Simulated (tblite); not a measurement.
Dissociation calculation of SiH$_{2}$SClOF

The run: dissociation calculation of SiH$_{2}$SClOF. Method and program: IPEA1-xTB, R-SCC, ddCOSMO solvent (tblite 0.8.0).

The geometry comes from this level: GFN2-xTB.

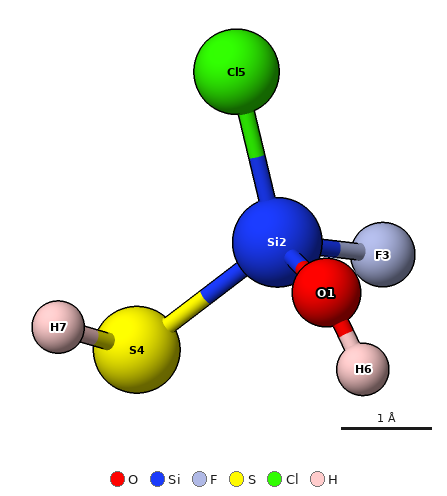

Fig. 1: The structure (ball-and-stick view, seen at a tilt; atoms are numbered from 1 in the order of the input). Bond lengths as drawn: Cl–Si 1.98 Å, F–Si 1.60 Å, H–O 0.96 Å, H–S 1.33 Å, O–Si 1.61 Å and S–Si 2.14 Å.

Input (xtb_job.py):
```python
"""IPEA1-xTB bond snapping energies"""
import json
import numpy as np
from tblite.interface import Calculator
from rdkit import Chem

mol = Chem.MolFromMolFile("molecule.sdf", removeHs=False, sanitize=False)
symbols = [a.GetSymbol() for a in mol.GetAtoms()]
numbers = np.array([a.GetAtomicNum() for a in mol.GetAtoms()])
positions = mol.GetConformer().GetPositions() / 0.52917721

def run(atoms, charge, uhf):
    tb = Calculator("IPEA1-xTB", numbers[atoms], positions[atoms], charge=charge, uhf=uhf)
    tb.set("verbosity", 0)
    tb.add("ddX-solvation", 78.4, "cosmo")
    return tb.singlepoint()

result = run(list(range(len(numbers))), 0, 0)
a, b = [0, 1, 2, 3, 4, 5], [6]  # atoms on either side of the bond
channels = [[0, 1, 0, 1], [1, 0, -1, 0]]  # charge and unpaired electrons of a, then of b
print(f"whole molecule: E = {result.get('energy'):.8f} Eh")
print("fragment a:", " ".join(symbols[i] for i in a), "  fragment b:", " ".join(symbols[i] for i in b))
de = []
for qa, na, qb, nb in channels:
    ea, eb = run(a, qa, na).get("energy"), run(b, qb, nb).get("energy")
    de.append(float(ea + eb - result.get("energy")))
    print(f"a({qa:+d}, {na}) + b({qb:+d}, {nb}): E(a) = {ea:.6f}, E(b) = {eb:.6f} Eh, snapping energy {de[-1] * 27.211386:.3f} eV")
out = {k: np.asarray(result.get(k)).tolist() for k in ("energy", "gradient", "charges", "dipole", "orbital-energies", "orbital-occupations")}
out.update(symbols=symbols, positions=(positions * 0.529177210903).tolist(), snap=de)
json.dump(out, open("results.json", "w"))
```

File molecule.sdf:
```

     RDKit          3D

  7  6  0  0  0  0  0  0  0  0999 V2000
   -1.1443   -0.0651    0.9061 O   0  0  0  0  0  0  0  0  0  0  0  0
    0.3516    0.0194    0.3147 Si  0  0  1  0  0  4  0  0  0  0  0  0
    1.2043   -1.1751    0.9614 F   0  0  0  0  0  0  0  0  0  0  0  0
    0.4351   -0.3810   -1.7854 S   0  0  0  0  0  0  0  0  0  0  0  0
    1.0799    1.7772    0.8718 Cl  0  0  0  0  0  0  0  0  0  0  0  0
   -1.6691   -0.8630    0.8878 H   0  0  0  0  0  0  0  0  0  0  0  0
   -0.2574    0.6876   -2.1564 H   0  0  0  0  0  0  0  0  0  0  0  0
  2  1  1  0
  2  3  1  1
  4  2  1  0
  5  2  1  0
  6  1  1  0
  7  4  1  0
M  END
$$$$
```

Machine: 1 thread of AMD EPYC (Zen 3), 189 GiB of memory available, shared host.

Launch command:
```bash
python xtb_job.py
```

Log:
```
whole molecule: E = -21.58911242 Eh
fragment a: O Si F S Cl H   fragment b: H
a(+0, 1) + b(+0, 1): E(a) = -20.952258, E(b) = -0.386674 Eh, snapping energy 6.808 eV
a(+1, 0) + b(-1, 0): E(a) = -20.504442, E(b) = -0.820589 Eh, snapping energy 7.186 eV
```

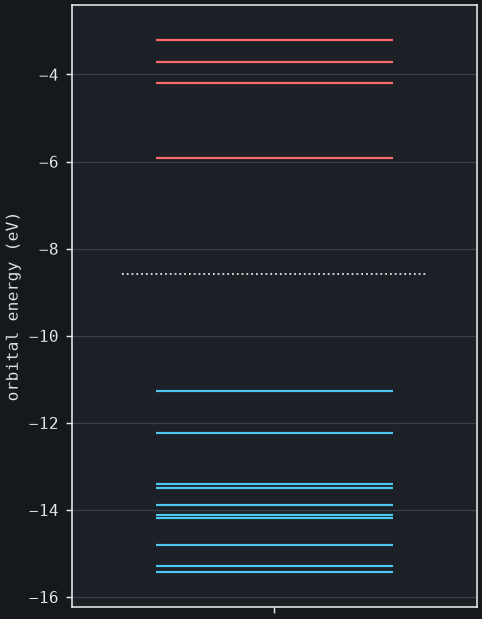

Fig. 2: Orbital energies near the frontier; the dotted line parts filled from empty levels, and levels within 0.02 eV of each other stand side by side. Highest filled −11.26 eV, lowest empty −5.92 eV, 5.34 eV apart.

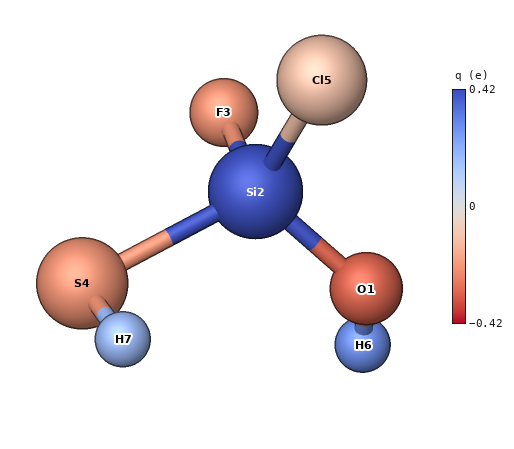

Fig. 3: Mulliken charges, as the colour of each atom (ball-and-stick view, seen at a tilt; atoms are numbered from 1 in the order of the input). By element: O −0.30, Si +0.40, F −0.22, S −0.21, Cl −0.11 and H +0.16 to +0.27 e.

Key numbers:

| quantity | value |
| --- | --- |
| outcome | converged |
| total energy | −21.589112 hartree |
| basis functions | 41 |
| largest force | 1.374 eV/Å |
| HOMO | −11.26 eV |
| LUMO | −5.92 eV |
| dipole moment | 3.40 D |
| wall time | 1.3 s |
| peak memory | 0.07 GiB |
